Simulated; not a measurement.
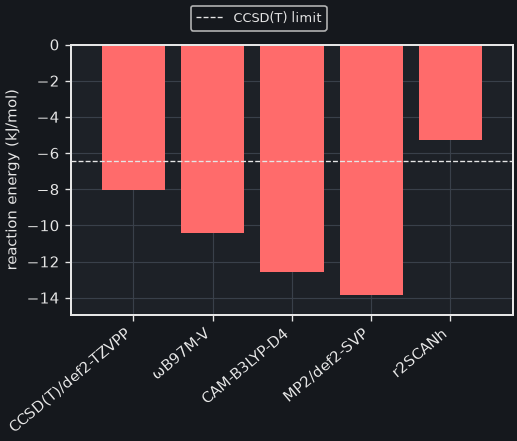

Electronic reaction energy of BSiPNH₇ (B[SiH](N)P) + SiH₃SeCl (Cl[SiH2][SeH]) → SiPH₅Se (P[SiH2][SeH]) + BSiNH₅Cl (B[SiH](N)Cl) (SMILES in brackets) at several levels (functionals in def2-TZVPP unless a basis is named), isolated molecules at PBE0-D4 triple-zeta geometries, minima by their frequencies, no zero-point or thermal terms. The line is frozen-core CCSD(T) at the basis limit (MP2 extrapolated from triple and quadruple zeta, plus CCSD(T) less MP2 in a smaller set). No dispersion term is added to r2SCANh. The distance of CCSD(T)/def2-TZVPP and MP2/def2-SVP to the limit includes basis error.

**Which level comes closest to the line (CCSD(T) limit), and which misses most?**

Closest r2SCANh (−5.3 kJ/mol), against −6.4 kJ/mol; farthest MP2/def2-SVP (−13.8 kJ/mol).

**Give the values.**

| level | kJ/mol | less CCSD(T) limit |
| --- | --- | --- |
| CCSD(T)/def2-TZVPP | −8.1 | −1.6 |
| ωB97M-V | −10.4 | −4.0 |
| CAM-B3LYP-D4 | −12.6 | −6.1 |
| MP2/def2-SVP | −13.8 | −7.4 |
| r2SCANh | −5.3 | 1.2 |
| CCSD(T) limit | −6.4 | 0.0 |

Note: no scalar relativity up to krypton; outer-core shells are correlated without core-valence functions, which makes the correlated values less sure.
